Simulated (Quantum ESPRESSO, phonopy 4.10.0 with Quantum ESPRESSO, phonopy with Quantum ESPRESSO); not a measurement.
**WSe2, 2 layers: zone-centre modes from displaced atoms**

Is this structure of WSe2, 2 layers stable at the zone centre?

Method: DFT PBEsol+D3(BJ), plane waves, GBRV ultrasoft pseudopotentials (first level), in Quantum ESPRESSO 7.5.

### Step 1. Set-up

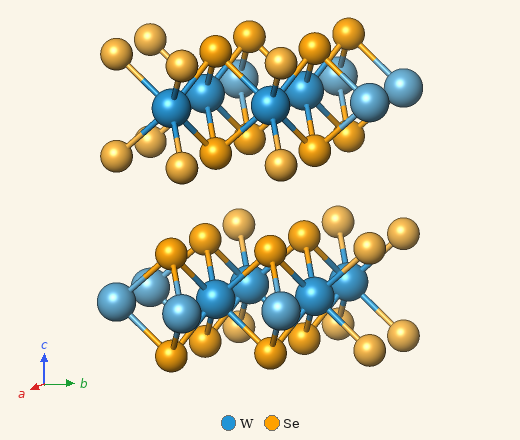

Start, viewed slightly off an axis; tungsten blue, selenium orange. 2×2×1 cells are drawn. Some periodic images of atoms are drawn too.

The cell holds 6 atoms: 2 W and 4 Se. Its edges and angles: a = 3.280 Å, b = 3.280 Å, c = 24.840 Å, α = 90.0°, β = 90.0°, γ = 120.0°. Vacuum lies along c.

As a file:

```
CELL_PARAMETERS angstrom
1.64000 -2.84056 0.00000
1.64000 2.84056 0.00000
0.00000 0.00000 24.84000
ATOMIC_POSITIONS crystal
W 0.33333 0.66667 0.36957
W 0.66667 0.33333 0.63043
Se 0.66667 0.33333 0.43720
Se 0.66667 0.33333 0.30193
Se 0.33333 0.66667 0.69807
Se 0.33333 0.66667 0.56280
```

### Step 2. The level's own cell, Quantum ESPRESSO PBEsol+D3(BJ)

A level has its own equilibrium cell, which is sought here; levels that aren't relaxed below take the first one's cell. Plane waves with GBRV ultrasoft potentials: the basis doesn't move with the atoms and converges with the cutoff.

Input file relax.py:

```python
import os
import numpy as np
from ase.io import read, write
from ase.calculators.espresso import Espresso, EspressoProfile
from ase.constraints import FixSymmetry
from ase.optimize import BFGS
from ase.filters import FrechetCellFilter

def calculator(label):
    return Espresso(profile=EspressoProfile(command='mpirun -n 4 pw.x -nk 4', pseudo_dir=os.path.abspath('pseudo')), directory=label,
                    pseudopotentials={'W': 'W.upf', 'Se': 'Se.upf'}, kpts=(9, 9, 1),
                    input_data=dict(ecutwfc=54.0, ecutrho=324.0, occupations='smearing', smearing='gaussian', degauss=0.002, conv_thr=1e-10,
                                    mixing_beta=0.7, electron_maxstep=200, tprnfor=True, tstress=True, disk_io='none', vdw_corr='dft-d3', dftd3_version=4))

atoms = read('POSCAR')
atoms.set_constraint(FixSymmetry(atoms, symprec=1e-3))
atoms.calc = calculator('relax')
opt = BFGS(FrechetCellFilter(atoms, mask=[1, 1, 0, 0, 0, 1]), trajectory='relax.traj')
if not opt.run(fmax=0.002, steps=80):
    raise RuntimeError('relaxation not converged')
print('cell', atoms.cell.cellpar().round(4), 'volume per atom', round(atoms.get_volume() / len(atoms), 4))
```

Input file POSCAR:

```
W  Se
 1.0000000000000000
     1.6399999999999999   -2.8405633244129582    0.0000000000000000
     1.6399999999999999    2.8405633244129582    0.0000000000000000
     0.0000000000000000    0.0000000000000000   24.8399999999999999
 W   Se 
   2   4
Direct
  0.3333333333333333  0.6666666666666666  0.3695652173913043
  0.6666666666666666  0.3333333333333333  0.6304347826086957
  0.6666666666666666  0.3333333333333333  0.4371980676328502
  0.6666666666666666  0.3333333333333333  0.3019323671497585
  0.3333333333333333  0.6666666666666666  0.6980676328502415
  0.3333333333333333  0.6666666666666666  0.5628019323671498
```

Launch:

```sh
$ python relax.py
```

Log:

```text
[banners, grids, parts of the stress and lines that vanish by symmetry left out]
[clock times left out]
Step          Energy          fmax
BFGS:    0    -6690.143243        0.472268
BFGS:    1    -6690.150984        0.410429
BFGS:    2    -6690.168314        0.222525
BFGS:    3    -6690.170902        0.225184
[...]
BFGS:   13    -6690.196694        0.002478
BFGS:   14    -6690.196695        0.000479
cell [  3.2395   3.2395  24.84    90.      90.     120.    ] volume per atom 37.626
```

Run time: 13 min. Hardware: 4 MPI ranks of Arm Neoverse V2, shared host; 51 min of CPU time.

Relaxation path:

```csv
step,energy less that of the first step (eV),largest force (eV/Å),volume (Å³)
1,0.0000,0.2484,231.44
2,-0.0077,0.1697,230.92
3,-0.0251,0.2225,228.35
4,-0.0277,0.2252,227.90
5,-0.0388,0.1026,224.98
6,-0.0392,0.0524,224.95
7,-0.0396,0.0622,225.00
8,-0.0401,0.0842,225.06
9,-0.0415,0.1472,225.17
10,-0.0442,0.2128,225.36
11,-0.0484,0.2357,225.64
12,-0.0517,0.1682,225.85
13,-0.0534,0.0332,225.87
14,-0.0535,0.0025,225.77
15,-0.0535,0.0005,225.76
```

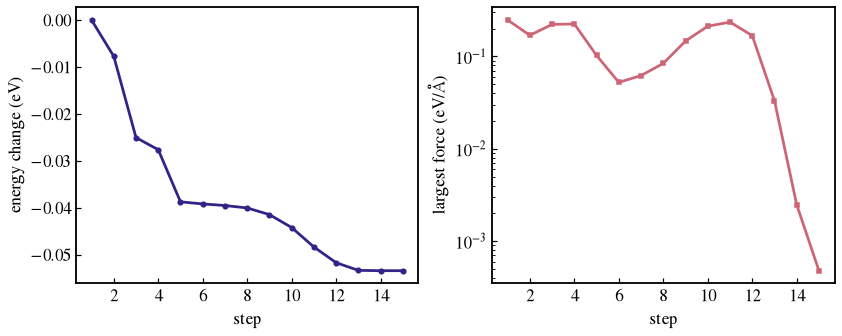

Energy and largest force along the relaxation.

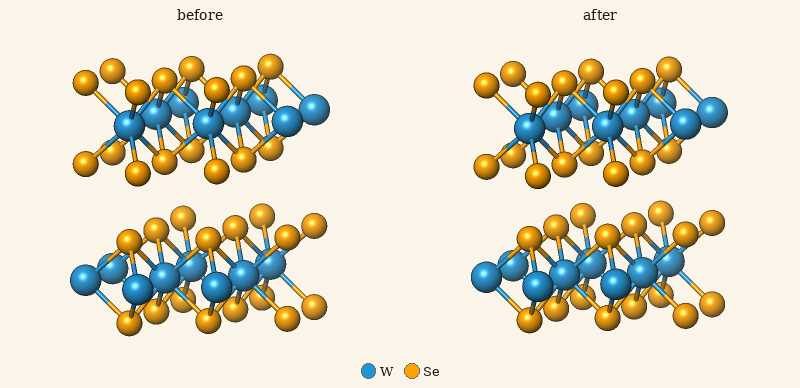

Before and after, at one scale.

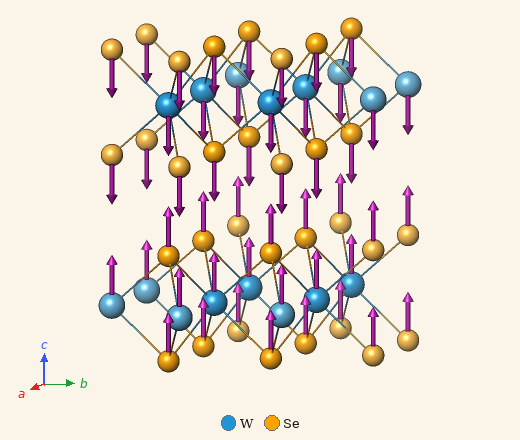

Displacements in the relaxation, exaggerated, measured against the changing cell; the longest in the cell stands for 0.12 Å. 2×2×1 cells are drawn. Some periodic images of atoms are drawn too.

```csv
cell as run,before,after,change
a (Å),3.280,3.240,-1.2 %
b (Å),3.280,3.240,-1.2 %
```

The atoms that moved most (Å, along periodic axes as changes of fractional coordinates times the final cell, across vacuum about the mean position):

```csv
atom,dx,dy,dz,length
Se6,0.000,0.000,-0.119,0.119
Se3,0.000,0.000,0.119,0.119
W2,0.000,0.000,-0.116,0.116
W1,0.000,0.000,0.116,0.116
Se4,0.000,0.000,0.115,0.115
Se5,0.000,0.000,-0.115,0.115
```

Final coordinates:

```
W Se
1.0
     1.61975   -2.80549    0.00000
     1.61975    2.80549    0.00000
     0.00000    0.00000   24.84000
W Se
2 4
Direct
  0.33333 0.66667 0.37425
  0.66667 0.33333 0.62575
  0.66667 0.33333 0.44197
  0.66667 0.33333 0.30656
  0.33333 0.66667 0.69344
  0.33333 0.66667 0.55803
```

Numbers from this step:

```
area per atom : 1.515 Å²
```

The cutoff is raised for this step, since the stress converges more slowly than the forces and a low one would shrink the cell.

### Step 3. Displaced cells, Quantum ESPRESSO PBEsol+D3(BJ) (own cell)

At the zone centre all cells move alike, so single atoms of the unit cell are moved, by 0.02 Å along the few directions that symmetry leaves unlike.

Input file forces.py:

```python
import os
import numpy as np
from ase.io import read, write
from ase.calculators.espresso import Espresso, EspressoProfile
from glob import glob

def calculator(label):
    return Espresso(profile=EspressoProfile(command='mpirun -n 4 pw.x -nk 4', pseudo_dir=os.path.abspath('pseudo')), directory=label,
                    pseudopotentials={'W': 'W.upf', 'Se': 'Se.upf'}, kpts=(9, 9, 1),
                    input_data=dict(ecutwfc=40.0, ecutrho=240.0, occupations='smearing', smearing='gaussian', degauss=0.002, conv_thr=1e-10,
                                    mixing_beta=0.7, electron_maxstep=200, tprnfor=True, tstress=False, disk_io='none', vdw_corr='dft-d3', dftd3_version=4))

forces = []
for name in sorted(glob('POSCAR-*')):
    atoms = read(name, format='vasp')
    atoms.calc = calculator(name.replace('POSCAR', 'disp'))
    forces.append(atoms.get_forces())
    print(name, 'energy', round(atoms.get_potential_energy(), 6), 'eV  largest force', round(float(abs(forces[-1]).max()), 5), 'eV/A', flush=True)
np.save('forces.npy', np.array(forces))
```

Input file POSCAR:

```
W  Se
 1.0000000000000000
     1.6197511786320766   -2.8054913370103294    0.0000000000000000
     1.6197511786320766    2.8054913370103294    0.0000000000000000
     0.0000000000000000    0.0000000000000000   24.8399999999999963
 W   Se 
   2   4
Direct
  0.3333333333333332  0.6666666666666665  0.3742482000000000
  0.6666666666666665  0.3333333333333333  0.6257518000000000
  0.6666666666666665  0.3333333333333333  0.4419705000000000
  0.6666666666666665  0.3333333333333333  0.3065646000000000
  0.3333333333333332  0.6666666666666665  0.6934354000000000
  0.3333333333333332  0.6666666666666665  0.5580295000000000
```

Input file displace.py:

```python
import phonopy
from phonopy.interface.calculator import read_crystal_structure, write_supercells_with_displacements

cell, info = read_crystal_structure('POSCAR', interface_mode='vasp')
ph = phonopy.Phonopy(cell, supercell_matrix=[1, 1, 1], primitive_matrix='P')
ph.generate_displacements(distance=0.02, is_diagonal=False)
write_supercells_with_displacements('vasp', ph.supercell, ph.supercells_with_displacements)
ph.save('phonopy_disp.yaml')
print(len(ph.supercells_with_displacements), 'displaced supercells of', len(ph.supercell), 'atoms')
```

Launch:

```sh
$ python displace.py
$ python forces.py
```

Log:

```text
[banners, grids, parts of the stress and lines that vanish by symmetry left out]
POSCAR-001 energy -6690.038328 eV  largest force 0.33853 eV/A
POSCAR-002 energy -6690.036124 eV  largest force 0.60961 eV/A
[...]
POSCAR-008 energy -6690.038679 eV  largest force 0.35087 eV/A
POSCAR-009 energy -6690.039039 eV  largest force 0.32208 eV/A
```

Run time: 7 min. Hardware: 4 MPI ranks; 28 min of CPU time.

The largest force components lie between 0.16 and 0.61 eV/Å. The forces are taken at 40 Ry, well under the cutoff of the relaxation, so they carry a larger basis error.

### Step 4. Force constants by phonopy, Quantum ESPRESSO PBEsol+D3(BJ) (own cell)

Forces over shifts give the constants, symmetry fills in the rest, and the drift of the forces is removed so that the acoustic modes vanish at Γ.

Input file phonons.py:

```python
import numpy as np
import phonopy

ph = phonopy.load('phonopy_disp.yaml', produce_fc=False, is_nac=False)
f = np.load('forces.npy')
ph.forces = f - f.mean(axis=1, keepdims=True)
ph.produce_force_constants()
ph.symmetrize_force_constants()
ph.run_qpoints([[0, 0, 0]])
print('THz', np.round(ph.qpoints.frequencies[0], 3))
ph.set_irreps([0, 0, 0], degeneracy_tolerance=0.05)
ph.show_irreps()
```

Launch:

```sh
$ python phonons.py
```

Log:

```text
THz [-0.    -0.    -0.     0.676  0.676  1.109  5.25   5.25   5.299  5.299
  7.472  7.472  7.477  7.477  7.506  7.61   9.349  9.382]

-------------------------------
  Irreducible representations
-------------------------------
q-point: [0. 0. 0.]
Point group: -3m
Point group at q-point: -3m

Original rotation matrices:

     1         2         3         4         5         6
 --------  --------  --------  --------  --------  --------
  1  0  0  -1  0  0   0 -1  0   0  1  0  -1  1  0   1 -1  0
  0  1  0   0 -1  0   1 -1  0  -1  1  0  -1  0  0   1  0  0
  0  0  1   0  0 -1   0  0  1   0  0 -1   0  0  1   0  0 -1

     7         8         9        10        11        12
 --------  --------  --------  --------  --------  --------
  0  1  0   0 -1  0   1 -1  0  -1  1  0  -1  0  0   1  0  0
  1  0  0  -1  0  0   0 -1  0   0  1  0  -1  1  0   1 -1  0
  0  0 -1   0  0  1   0  0 -1   0  0  1   0  0 -1   0  0  1

Transformation matrix:

 1.000  0.000  0.000
 0.000  1.000  0.000
 0.000  0.000  1.000

Rotation matrices after transformation matrix:

     E         i        C3        S6        C3        S6
 --------  --------  --------  --------  --------  --------
  1  0  0  -1  0  0   0 -1  0   0  1  0  -1  1  0   1 -1  0
  0  1  0   0 -1  0   1 -1  0  -1  1  0  -1  0  0   1  0  0
  0  0  1   0  0 -1   0  0  1   0  0 -1   0  0  1   0  0 -1

    C2'       sgd       C2'       sgd       C2'       sgd
 --------  --------  --------  --------  --------  --------
  0  1  0   0 -1  0   1 -1  0  -1  1  0  -1  0  0   1  0  0
  1  0  0  -1  0  0   0 -1  0   0  1  0  -1  1  0   1 -1  0
  0  0 -1   0  0  1   0  0 -1   0  0  1   0  0 -1   0  0  1

Character table:

  1 (  -0.000): Not found. Try adjusting tolerance value in IRREPS.
    ( 3,   0.0) ( 3, 180.0) ( 0,   0.0) ( 0,   0.0) ( 0,   0.0) ( 0,   0.0)
    ( 1, 180.0) ( 1,   0.0) ( 1, 180.0) ( 1,   0.0) ( 1, 180.0) ( 1,   0.0)

  4 (   0.676): Eg
    ( 2,   0.0) ( 2,   0.0) ( 1, 180.0) ( 1, 180.0) ( 1, 180.0) ( 1, 180.0)
    ( 0,   0.0) ( 0,   0.0) ( 0,   0.0) ( 0,   0.0) ( 0,   0.0) ( 0,   0.0)

  6 (   1.109): A1g
    ( 1,   0.0) ( 1,   0.0) ( 1,   0.0) ( 1,   0.0) ( 1,   0.0) ( 1,   0.0)
    ( 1,   0.0) ( 1,   0.0) ( 1,   0.0) ( 1,   0.0) ( 1,   0.0) ( 1,   0.0)

  7 (   5.250): Not found. Try adjusting tolerance value in IRREPS.
    ( 4,   0.0) ( 0,   0.0) ( 2, 180.0) ( 0,   0.0) ( 2, 180.0) ( 0,   0.0)
    ( 0,   0.0) ( 0,   0.0) ( 0,   0.0) ( 0,   0.0) ( 0,   0.0) ( 0,   0.0)

 11 (   7.472): Not found. Try adjusting tolerance value in IRREPS.
    ( 5,   0.0) ( 1, 180.0) ( 1, 180.0) ( 1, 180.0) ( 1, 180.0) ( 1, 180.0)
    ( 1, 180.0) ( 1,   0.0) ( 1, 180.0) ( 1,   0.0) ( 1, 180.0) ( 1,   0.0)

 16 (   7.610): A1g
    ( 1,   0.0) ( 1,   0.0) ( 1,   0.0) ( 1,   0.0) ( 1,   0.0) ( 1,   0.0)
    ( 1,   0.0) ( 1,   0.0) ( 1,   0.0) ( 1,   0.0) ( 1,   0.0) ( 1,   0.0)

 17 (   9.349): Not found. Try adjusting tolerance value in IRREPS.
    ( 2,   0.0) ( 0,   0.0) ( 2,   0.0) ( 0,   0.0) ( 2,   0.0) ( 0,   0.0)
    ( 0,   0.0) ( 2,   0.0) ( 0,   0.0) ( 2,   0.0) ( 0,   0.0) ( 2,   0.0)
```

Worked out from the results:

```
highest optical zone-centre mode (no LO-TO term) : 312.9 cm⁻¹
lowest optical zone-centre mode                  : 22.55 cm⁻¹
```

No LO-TO term; unit eigenvectors of the mass-weighted matrix. Modes at Γ, with each element's share of the kinetic energy:

```csv
mode,frequency (cm⁻¹),W %,Se %
1,0.0,54,46
2,0.0,54,46
3,0.0,54,46
4,22.6,54,46
5,22.6,54,46
6,37.0,55,45
7,175.1,0,100
8,175.1,0,100
9,176.8,0,100
10,176.8,0,100
11,249.2,46,54
12,249.2,46,54
13,249.4,46,54
14,249.4,46,54
15,250.4,0,100
16,253.8,0,100
17,311.9,46,54
18,312.9,45,55
```

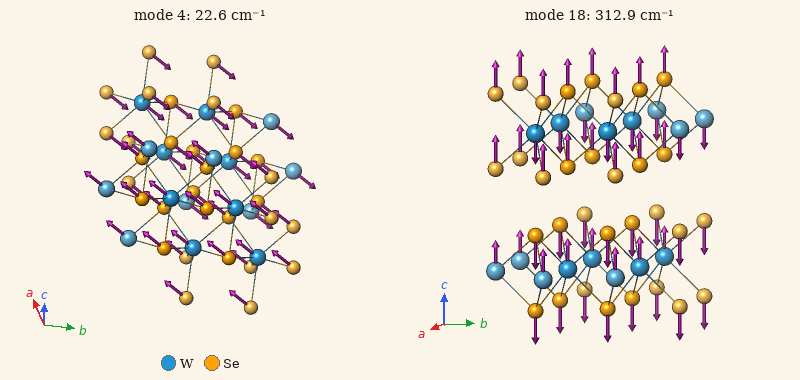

Displacement patterns of modes 4 and 18 at Γ; arrows are exaggerated. 2×2×1 cells are drawn. Some periodic images of atoms are drawn too.

The lowest optical mode at Γ lies at 23 cm⁻¹. The 3 lowest optical modes, in which whole layers slide or breathe, lie at 23 and 37 cm⁻¹.

### Step 5. Relaxing the cell, Quantum ESPRESSO PBEsol+D2

A level has its own equilibrium cell, which is sought here; levels that aren't relaxed below take the first one's cell. Plane waves with GBRV ultrasoft potentials: the basis doesn't move with the atoms and converges with the cutoff.

The potential files stay those of the level before.

This step: DFT PBEsol+D2, plane waves, GBRV ultrasoft pseudopotentials (Quantum ESPRESSO 7.5).

relax.py: that of step 2 with these lines changed.

```diff
@@ -12,3 +12,3 @@
                     input_data=dict(ecutwfc=54.0, ecutrho=324.0, occupations='smearing', smearing='gaussian', degauss=0.002, conv_thr=1e-10,
-                                    mixing_beta=0.7, electron_maxstep=200, tprnfor=True, tstress=True, disk_io='none', vdw_corr='dft-d3', dftd3_version=4))
+                                    mixing_beta=0.7, electron_maxstep=200, tprnfor=True, tstress=True, disk_io='none', vdw_corr='grimme-d2'))
```

POSCAR is that of step 3.

Launch:

```sh
$ python relax.py
```

Log:

```text
[banners, grids, parts of the stress and lines that vanish by symmetry left out]
[clock times left out]
Step          Energy          fmax
BFGS:    0    -6690.638499        0.244555
BFGS:    1    -6690.640580        0.231559
BFGS:    2    -6690.653664        0.210337
BFGS:    3    -6690.655928        0.144511
[...]
BFGS:   13    -6690.657073        0.008180
BFGS:   14    -6690.657074        0.001421
cell [  3.2745   3.2745  24.84    90.      90.     120.    ] volume per atom 38.4442
```

Elapsed: 13 min, on 4 MPI ranks; 50 min of CPU time.

Step by step:

```csv
step,energy less that of the first step (eV),largest force (eV/Å),volume (Å³)
1,0.0000,0.1040,225.76
2,-0.0021,0.0781,226.02
3,-0.0152,0.2103,229.13
4,-0.0174,0.1445,230.06
5,-0.0184,0.0244,230.64
6,-0.0185,0.0102,230.61
7,-0.0185,0.0068,230.59
8,-0.0185,0.0082,230.58
9,-0.0185,0.0071,230.59
10,-0.0185,0.0115,230.61
11,-0.0185,0.0164,230.64
12,-0.0185,0.0184,230.68
13,-0.0186,0.0158,230.72
14,-0.0186,0.0082,230.70
15,-0.0186,0.0014,230.67
```

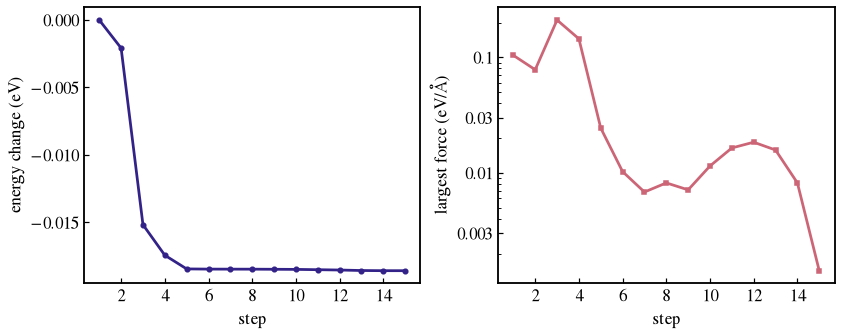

Energy and largest force along the relaxation.

```csv
cell as run,before,after,change
a (Å),3.240,3.275,+1.1 %
b (Å),3.240,3.275,+1.1 %
```

The atoms that moved most (Å, along periodic axes as changes of fractional coordinates times the final cell, across vacuum about the mean position):

```csv
atom,dx,dy,dz,length
Se5,0.000,0.000,-0.023,0.023
Se4,0.000,0.000,0.023,0.023
Se6,0.000,0.000,0.010,0.010
Se3,0.000,0.000,-0.010,0.010
W1,0.000,0.000,0.009,0.009
W2,0.000,0.000,-0.009,0.009
```

Final coordinates:

```
W Se
1.0
     1.63727   -2.83583    0.00000
     1.63727    2.83583    0.00000
     0.00000    0.00000   24.84000
W Se
2 4
Cartesian
  1.6373 0.9453 9.3051
  1.6373 -0.9453 15.5349
  1.6373 -0.9453 10.9686
  1.6373 -0.9453 7.6384
  1.6373 0.9453 17.2016
  1.6373 0.9453 13.8714
```

Worked out from the results:

| Quantity | Value |
| --- | --- |
| area per atom | 1.548 Å² |

The cutoff is raised for this step, since the stress converges more slowly than the forces and a low one would shrink the cell.

### Step 6. Forces on displaced atoms, Quantum ESPRESSO PBEsol+D2 (own cell)

forces.py: that of step 3 with these lines changed.

```diff
@@ -10,3 +10,3 @@
                     input_data=dict(ecutwfc=40.0, ecutrho=240.0, occupations='smearing', smearing='gaussian', degauss=0.002, conv_thr=1e-10,
-                                    mixing_beta=0.7, electron_maxstep=200, tprnfor=True, tstress=False, disk_io='none', vdw_corr='dft-d3', dftd3_version=4))
+                                    mixing_beta=0.7, electron_maxstep=200, tprnfor=True, tstress=False, disk_io='none', vdw_corr='grimme-d2'))
```

Input file POSCAR:

```
W  Se
 1.0000000000000000
     1.6372678244806567   -2.8358310575982597    0.0000000000000000
     1.6372678244806567    2.8358310575982597    0.0000000000000000
     0.0000000000000000    0.0000000000000000   24.8399999999999963
 W   Se 
   2   4
Direct
  0.3333333333333334  0.6666666666666667  0.3746034000000000
  0.6666666666666667  0.3333333333333334  0.6253966000000000
  0.6666666666666667  0.3333333333333334  0.4415717000000000
  0.6666666666666667  0.3333333333333334  0.3075044000000000
  0.3333333333333334  0.6666666666666667  0.6924956000000000
  0.3333333333333334  0.6666666666666667  0.5584283000000000
```

displace.py is that of step 3.

Launch:

```sh
$ python displace.py
$ python forces.py
```

Log:

```text
[banners, grids, parts of the stress and lines that vanish by symmetry left out]
POSCAR-001 energy -6690.499044 eV  largest force 0.33206 eV/A
POSCAR-002 energy -6690.496837 eV  largest force 0.60076 eV/A
[...]
POSCAR-008 energy -6690.499396 eV  largest force 0.34428 eV/A
POSCAR-009 energy -6690.499705 eV  largest force 0.31866 eV/A
```

Wall time 7.1 min (4 MPI ranks); 28 min of CPU time.

The largest force components lie between 0.16 and 0.60 eV/Å. The forces are taken at 40 Ry, well under the cutoff of the relaxation, so they carry a larger basis error.

(Continued in part 2 of 2.)

[Host names and launcher messages were left out of these logs when they were recorded.]

[Logs are printed without paths, hosts, clocks, repeated set-up lines and the standing remarks that a program may print on its own settings, such as how far it seeks lower states.]

[Hosts, paths, dates, database ids (printed as entryN), source tags and the programs' standing remarks are cut or masked in the printed files.]
